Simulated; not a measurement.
# CaBrCl: further runs on a relaxed guess, part 2 of 2

This session takes a relaxed cell of CaBrCl and sets out to see how the gap depends on the functional and compute the optical spectrum.

DFT PBE, scalar-relativistic, plane waves, PAW. Earlier steps stand in the parts before.

### 3 Level of theory: PBEsol

Contents of input.yaml:

```yaml
crystal:
  lattice:
    - [4.2049383649, 0.0, 0.0]
    - [-2.1024691824, 3.6415834454, 0.0]
    - [0.0, 0.0, 29.26680356]
  atoms:
    - { symbol: Ca, position: [0.0, 0.0, 0.2945032264] }
    - { symbol: Br, position: [0.3333333333, 0.6666666667, 0.2396315967] }
    - { symbol: Cl, position: [0.6666666667, 0.3333333333, 0.3408496941] }
  periodic: [true, true, false]
basis:
  ecutwfc: 420
kpoints:
  mp_grid: { grid: [6, 6, 1] }
  band_path:
    path:
      - [0.0, 0.0, 0.0]
      - [0.5, 0.0, 0.0]
      - [0.33333333, 0.33333333, 0.0]
      - [0.0, 0.0, 0.0]
    npoints: 14
hamiltonian:
  xc: pbesol
scf:
  occupations: { method: gaussian, width: 0.02 }
  n_extra_bands: 7
output:
  forces: true
  stress: true
  eigenvalues: true
  populations: true
  dos: { projected: true, de: 0.02, nscf_kmesh: { grid: [9, 9, 1] } }
  bader: true
  write_density: true
  write_potential: true
  elf: true
  volumetric_format: npy
```

Run with:

```
$ dft run input.yaml --threads 1 --pin off --max-ram 2048MiB --backend cpu --events-out ev --progress --plain --runs-dir out
```

The program printed:

```text
Warning: RAYON_NUM_THREADS=1 ignored (pool sized by the plan → 1); use --threads N
scf.n_extra_bands = 7 over 12 filled bands (N_el = 24.0): the run solves 19 bands
Engine: dft, aarch64-unknown-linux-gnu
Pseudopotentials: kind: paw
Pseudopotential: Ca, paw, valence charge 10, recommended cutoff 420 eV (normal), Ca.paw
Pseudopotential: Br, paw, valence charge 7, recommended cutoff 420 eV (normal), Br.paw
Pseudopotential: Cl, paw, valence charge 7, recommended cutoff 420 eV (normal), Cl.paw
Functional definition: PBEsol
  exchange = pbesol_x
  correlation = pbesol_c
Crystal: 3 atoms, lattice volume = 448.152 Å³
Basis set: ecut = 420 eV, 8683 PW (Γ), exchange–correlation on 60×60×400 points (8 copies of the dense FFT grid, shifted against one another)
Bands: 19, of which v1, the nominal top of the filled ones, is band 12 counted from 1 (11 counted from 0)
Symmetry: 6 space group operations
Space group: P3m1 (ITA 156), of the structure as read, at distance tolerance 7.7e-5 Å
k-points: 7 of 36 (time reversal used)
Non-local potential: Ca, projectors of the file, l = 0: 3, l = 1: 2, l = 2: 2
Non-local potential: Br, projectors of the file, l = 0: 2, l = 1: 2, l = 2: 2
Non-local potential: Cl, projectors of the file, l = 0: 2, l = 1: 2, l = 2: 2
PAW form: soft (Blöchl's): semilocal exchange-correlation on the pseudo side does not see the compensation charge
PAW frozen core: Ca, regenerated for the run's functional, and the local potential with it (the file was generated under x = pbe(κ = 0.804, μ = 0.2195149727645171), c = pbe(β = 0.06672455060314922))
PAW frozen core: Br, regenerated for the run's functional, and the local potential with it (the file was generated under x = pbe(κ = 0.804, μ = 0.2195149727645171), c = pbe(β = 0.06672455060314922))
PAW frozen core: Cl, regenerated for the run's functional, and the local potential with it (the file was generated under x = pbe(κ = 0.804, μ = 0.2195149727645171), c = pbe(β = 0.06672455060314922))
PAW one-centre angular grid: Ca, 110 points (default); XC on 64 Gauss nodes
PAW one-centre angular grid: Br, 110 points (default); XC on 64 Gauss nodes
PAW one-centre angular grid: Cl, 110 points (default); XC on 64 Gauss nodes
Initial density: superposition of atomic densities (neutral atoms: chi_scale 0, normalization atom), corrected by the library's trained network
Initial wavefunctions: pseudopotential atomic-orbital guess
Functional: x = pbesol(κ = 0.804, μ = 0.12345679012345678), c = pbesol(β = 0.046)
SCF iter   1: F=—  HF=-5597.639694 eV  |F-HF|=—  |Δ(HF+E_count)|=         —  Δρ=1.29e-3  dr2=1.25e-2  ethr=1.77e-3  ⟨swp⟩=19.7  Hψ=1714  notcnv=0
preconditioner: auto → none  [insulator: Δε(μ)=5.114 eV  Ē_g=10.823 eV  σ=0.020 eV  W_gap=1.00  n_scr=14 (ndim 8)  ℏωp=7.0 eV  f_vac=0.772  D(μ)=0.00/eV (n_scr^D=0)  ε∞_Penn≈1.4]
SCF iter   2: F=—  HF=-5597.638870 eV  |F-HF|=—  |Δ(HF+E_count)|=   8.25e-4  Δρ=6.05e-4  dr2=1.82e-3  ethr=5.23e-5  ⟨swp⟩=3.0  Hψ=333  notcnv=0  defer=12
SCF iter   3: F=—  HF=-5597.638529 eV  |F-HF|=—  |Δ(HF+E_count)|=   3.40e-4  Δρ=2.57e-4  dr2=3.38e-4  ethr=7.58e-6  ⟨swp⟩=3.7  Hψ=287  notcnv=0  defer=12
SCF iter   4: F=—  HF=-5597.638612 eV  |F-HF|=—  |Δ(HF+E_count)|=   8.27e-5  Δρ=1.15e-4  dr2=1.32e-4  ethr=1.41e-6  ⟨swp⟩=2.0  Hψ=207  notcnv=0  defer=12
SCF iter   5: F=—  HF=-5597.638630 eV  |F-HF|=—  |Δ(HF+E_count)|=   1.82e-5  Δρ=4.33e-5  dr2=5.25e-6  ethr=5.50e-7  ⟨swp⟩=2.6  Hψ=216  notcnv=0  defer=12
SCF iter   6: F=—  HF=-5597.638414 eV  |F-HF|=—  |Δ(HF+E_count)|=   2.16e-4  Δρ=1.47e-5  dr2=7.75e-7  ethr=2.19e-8  ⟨swp⟩=2.9  Hψ=241  notcnv=0  defer=12
SCF iter   7: F=-5597.638416 eV  HF=-5597.638416 eV  |F-HF|=5.10e-8  |Δ(HF+E_count)|=   2.29e-6  Δρ=2.69e-6  dr2=3.59e-8  ethr=4.17e-10  ⟨swp⟩=20.6  Hψ=1392  notcnv=0
SCF 1 converged in 7 iterations: F = -5597.638416 eV  dr2 = 3.59e-8
NSCF: frozen V_eff on 43 k-points
NSCF: frozen V_eff on 12 k-points
WARN: The output density's exchange-correlation potential varies sharply where the density is thin. Do not read a vacuum level from v_tot or v_xc, or from such a field of the output density. On a cell that repeats whose density bears no net charge and no dipole along the vacuum's axis use v_es (v_loc + v_h of the components); under efield.dipole_correction with no amplitude use v_es + v_field, which holds any external_charges[].barrier, or the levels of the report's work_function block, which leave it out; under a non-zero efield.amplitude the vacuum is tilted and has no level; on a cell that repeats and bears such a dipole with no correction it is tilted too, and efield.dipole_correction with no amplitude gives each side of its ramp a level where efield: is served; in a cell that repeats whose density bears a net charge (total_charge, or a fill off its count) it is curved and has none; of a slab under crystal.periodic whose density bears no net charge use v_es, which has a level on each side, short of where the two are joined; of another it falls or rises all the way out and has none; of a slab beside external_charges read slab_vacuum_level instead, which it has where they leave it neutral. The grid or the basis barely resolves most such structure, and the values can differ between equally converged runs; as a rule a tighter scf.convergence.dr2_threshold does not remove it. Where the density itself ripples (under the LDA too) a higher basis.ecutwfc lessens it. The files hold the spikes' plane waves up to the density's cutoff. Files: v_tot_of_output_density and the like, and their columns of v_z.tsv (output.write_potential); v_xc_of_output_density and the like, and their columns of v_comp_z.tsv (output.write_potential_components). Measured: with its Gaussian average of σ = 0.25 Å subtracted twice, the exchange-correlation potential is over 0.1 eV at 44 of the grid points where the equally averaged density (valence and model cores) is under 1e-3 e/Å³, and 0.133 eV at the most among them, at an averaged density of 9.6e-4 e/Å³. The input density's (outcome.potential() and, of a run that writes arrays, v_tot and v_xc) is over 0.1 eV, so measured, at 37 points of its own thin density, 0.132 eV at the most. See output.write_potential in the manual, Limitations
SCF converged after 7 iterations
Free energy (F): -5597.638416 eV
Harris-Foulkes:  -5597.638416 eV  (|F-HF|=5.10e-8)
Internal energy: -5597.638416 eV  (E = F + TS)
E sigma→0 (E₀):  -5597.638416 eV
Fermi energy:    -5.101683 eV
--- Per-component energies (eV) ---
  E_band       = -441.033524
  E_kinetic    = 571.536681
  E_local      = -21265.093039  (includes V_loc(G=0)·N_el)
  E_nonlocal   = 163.855425
  E_hartree    = 10279.064415
  E_xc         = -503.559749
  E_vxc        = -395.736908  (∫ρ·V_xc dr)
  E_paw        = -3681.384541  (= ΣΔE_a)
  E_vpaw       = -73.732542  (= ΣTr[D̂ρ^β])
  E_aug_tail   = 0.000088  (compensation charges beyond the density's cutoff)
  E_ewald      = 8837.652806
  E_core_change = 0.289497  (= ΣΔE_core)
  E_smearing   = -0.000000  (= −TS)
  E_closure    = -0.000000  (closes the sum)
  Σ components = -5597.638416   (vs F -5597.638416, Δ=0.00e0)
--- Forces (eV/Å), atoms counted from 1 ---
  atom   1  Ca     0.00000000     0.00000000    -0.01321171
  atom   2  Br    -0.00000000     0.00000000     0.20338154
  atom   3  Cl     0.00000000     0.00000000    -0.19013349
  max |Σ_I F_I| component: 3.63e-5 eV/Å
--- 2D stress c σ (N/m, compression-positive) ---
       -0.949200      -0.000000      -0.000000
        0.000000      -0.949200       0.000000
        0.000000       0.000000       0.000000
  P = ½ c Tr σ = -0.9492 N/m
--- Band table (eV; the first three rows and the last of 7) ---
  k-point 0: bands = ["-46.0979", "-27.2421", "-27.1608", "-27.1608", "-20.6942", "-20.0678", "-9.5093", "-8.9322", "-8.9322", "-7.9396", "-7.6708", "-7.6708", "-2.2931", "-1.8419 (-1.8419°)", "-1.8419 (-1.8419°)", "-1.3262 (-1.3262°)", "-0.9517", "-0.4492", "-0.4492"]
  k-point 1: bands = ["-46.0967", "-27.2344", "-27.1871", "-27.1652", "-20.6395", "-20.0566", "-9.4364", "-9.1450", "-8.9294", "-8.1375", "-7.8089", "-7.7811", "-2.1181", "-1.6057 (-1.6057°)", "-1.5740 (-1.5740°)", "-1.2414 (-1.2414°)", "-1.0600 (-1.0600°)", "-0.4348", "0.0548"]
  k-point 2: bands = ["-46.0944", "-27.2420", "-27.2155", "-27.1740", "-20.5489", "-20.0130", "-9.6295", "-9.2432", "-8.9292", "-8.5220", "-7.9767", "-7.9182", "-2.4005", "-1.1770", "-1.0460", "-0.7646 (-0.7646°)", "-0.2950 (-0.2950°)", "-0.2847", "0.6319"]
  k-point 6: bands = ["-46.0927", "-27.2346", "-27.2240", "-27.2062", "-20.4974", "-19.9614", "-9.4626", "-9.4607", "-9.1476", "-8.4520", "-8.3959", "-8.1024", "-1.5787", "-1.5455", "-1.2594", "-0.3726", "-0.1870", "1.4638", "1.9042"]
  ° read free of the cell's end (the report's vacuum.weakly_bound_levels)
--- Löwdin populations: 3 sites ---
  site symbol       q [e]
     0     Ca      8.4001
     1     Br      7.6359
     2     Cl      7.6967
  spilling = 0.011138 (of n_electrons = 24.000000)
--- Bader charges: 3 sites ---
  site symbol  charge [e]  shift [e]
     0     Ca      1.5338     0.0002
     1     Br     -0.7450     0.0001
     2     Cl     -0.7888     0.0001
  estimated error of the sums over rays = 4.5e-4 e
```

It took 42 s on 1 thread of Arm Neoverse V2, shared host; peak memory 0.56 GiB.

Site by site:

| atom | Löwdin electrons | Bader charge (e) | Bader volume (Å³) |
| --- | --- | --- | --- |
| Ca1 | 8.40 | +1.53 | 14.1 |
| Br2 | 7.64 | -0.74 | 41.4 |
| Cl3 | 7.70 | -0.79 | 35.9 |

The Löwdin counts miss 0.27 of the 24 electrons, which the atomic orbitals do not span, so they are no charges.

bands.tsv at the labelled points (eV, zero at the valence-band top; the bands nearest the gap):

```
point  band 9  band 10  band 11  band 12  band 13  band 14  band 15  band 16
    Γ   -1.26    -0.27     0.00     0.00     5.38     5.83     5.83     6.34
    M   -1.26    -0.80    -0.40    -0.39     5.14     6.64     6.89     7.41
    K   -1.48    -0.78    -0.73    -0.43     6.09     6.12     6.41     7.30
    Γ   -1.26    -0.27     0.00     0.00     5.38     5.83     5.83     6.34
```

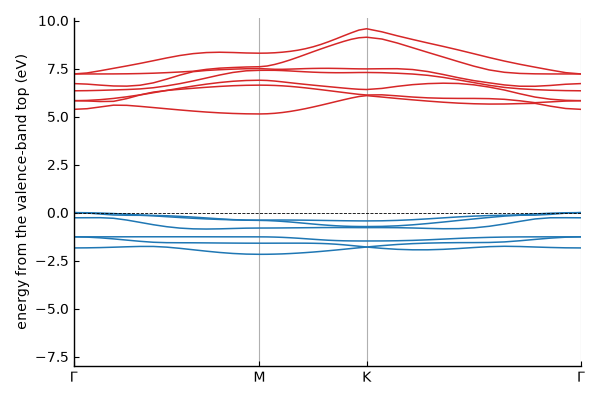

Bands along the path; filled bands blue, empty bands red. Deeper bands lie below the window drawn.

States per cell in windows of 1 eV, from dos.tsv and pdos.tsv (zero at the valence-band top):

| from | to | total | Br 4p | Cl 3p |
| --- | --- | --- | --- | --- |
| -2 | -1 | 5.40 | 0.94 | 4.14 |
| -1 | 0 | 5.97 | 4.63 | 1.17 |
| 0 | 1 | 0.03 | 0.02 | 0.00 |
| 1 | 2 | 0.00 | 0.00 | 0.00 |
| 2 | 3 | 0.00 | 0.00 | 0.00 |
| 3 | 4 | 0.00 | 0.00 | 0.00 |
| 4 | 5 | 0.00 | 0.00 | 0.00 |
| 5 | 6 | 2.40 | 0.02 | 0.01 |
| 6 | 7 | 5.14 | 0.06 | 0.04 |

The solved bands begin to run out at 7.2 eV, so nothing above is shown.

A further 13 or so states lie below the table's range.

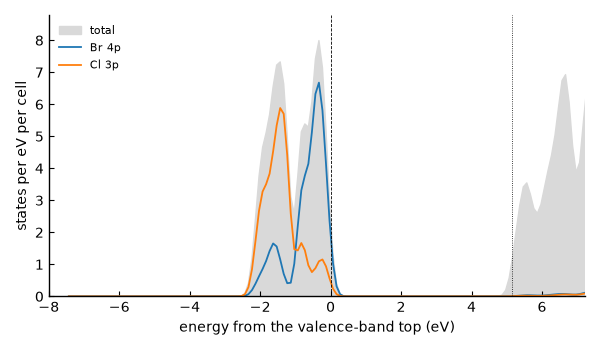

Total and projected density of states, smoothed over about 0.40 eV. The dotted line marks the lowest empty level found on the path.

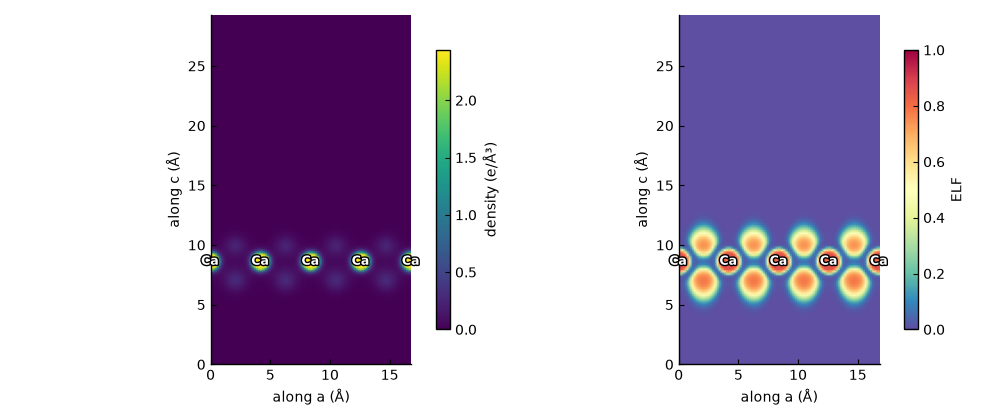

Density (left) and ELF (right) in a lattice plane of the grid's cell (edges 4.20 and 29.27 Å, at 0.000 of the third edge), which holds Ca. Only atoms in the plane are labelled; the density scale stops at 2.44 e/Å³. Both are smooth fields of the valence electrons: close to the nuclei they are not physical.

Maxima of ELF outside the ion cores: 0.90 in the shell around Br, 0.9 Å from Br; 0.90 in the shell around Cl, 0.8 Å from Cl.

### 4 Comparison of the levels of theory

```csv
level,gap (eV),pressure (GPa),CPU time,against the first
PBE,5.21,n/a,41 s,× 1
r2SCAN,5.77,n/a,79 s,× 1.9
PBEsol,5.14,n/a,42 s,× 1
```

All at the geometry relaxed with the first.

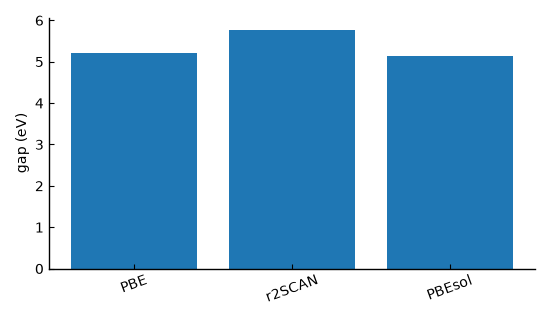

The gap at each level.

### 5 Band edges anywhere in the zone (r2SCAN)

Contents of input.yaml:

```yaml
crystal:
  lattice:
    - [4.2049383649, 0.0, 0.0]
    - [-2.1024691824, 3.6415834454, 0.0]
    - [0.0, 0.0, 29.26680356]
  atoms:
    - { symbol: Ca, position: [0.0, 0.0, 0.2945032264] }
    - { symbol: Br, position: [0.3333333333, 0.6666666667, 0.2396315967] }
    - { symbol: Cl, position: [0.6666666667, 0.3333333333, 0.3408496941] }
basis:
  ecutwfc: 500
kpoints:
  mp_grid: { grid: [6, 6, 1] }
  band_path: { path: [VBM, CBM], npoints: 2 }
hamiltonian:
  xc: r2scan
scf:
  occupations: { method: gaussian, width: 0.02 }
output:
  forces: false
  stress: false
  eigenvalues: true
checkpoint:
  read: start.run
  write: ck
  compress: false
  write_wavefunctions: false
  write_every: 100000
```

Run with:

```
$ dft run input.yaml --threads 1 --pin off --max-ram 2048MiB --backend cpu --events-out ev --progress --plain --runs-dir out
```

The program printed:

```text
Error: checkpoint.read: <dir> was produced by a different calculation or on another build or machine — 1 mismatch(es) this run refuses; fix the input where a key sets what differs; a run that converges its own density can drop the seed; a resumed run is run again into a new directory:
  1. which lattice vectors repeat differs (saved: a slab whose third vector does not repeat, current: a crystal): the saved density was converged under other Coulomb terms
```

Wall time 0.22 s (1 thread of Arm Neoverse V2, shared host); peak memory 0.11 GiB.

start.run is the saved state of the run that this one goes on from.

The input was turned down before any cycle.

### 6 Optical spectrum

Changes to input.yaml since step 5:

```diff
@@ -10,10 +10,10 @@
 basis:
-  ecutwfc: 500
+  ecutwfc: 420
 kpoints:
   mp_grid: { grid: [6, 6, 1] }
-  band_path: { path: [VBM, CBM], npoints: 2 }
 hamiltonian:
-  xc: r2scan
+  xc: pbe
 scf:
   occupations: { method: gaussian, width: 0.02 }
+  n_extra_bands: 12
 output:
@@ -22,2 +22,3 @@
   eigenvalues: true
+  optics: { e_range: [0, 14], sigma: 0.1, nscf_kmesh: { grid: [9, 9, 1] } }
 checkpoint:
```

Run with:

```
$ dft run input.yaml --threads 1 --pin off --max-ram 2048MiB --backend cpu --events-out ev --progress --plain --runs-dir out
```

The program printed:

```text
Error: checkpoint.read: <dir> was produced by a different calculation or on another build or machine — 1 mismatch(es) this run refuses; fix the input where a key sets what differs; a run that converges its own density can drop the seed; a resumed run is run again into a new directory:
  1. which lattice vectors repeat differs (saved: a slab whose third vector does not repeat, current: a crystal): the saved density was converged under other Coulomb terms
```

It took 0.09 s on 1 thread of Arm Neoverse V2, shared host; peak memory 0.1 GiB.

The input was turned down before any cycle.

### 7 What came out

This closing draws on all 2 parts.

| quantity | value |
| --- | --- |
| gap (r2SCAN) | 5.77 eV, indirect on the path |
| Bader charges (r2SCAN) | Ca +1.59, Br -0.78, Cl -0.82 e |
| gap (PBEsol) | 5.14 eV, indirect on the path |
| Bader charges (PBEsol) | Ca +1.53, Br -0.74, Cl -0.79 e |

In words: The gap runs from 5.14 eV with PBEsol to 5.77 eV with r2SCAN.
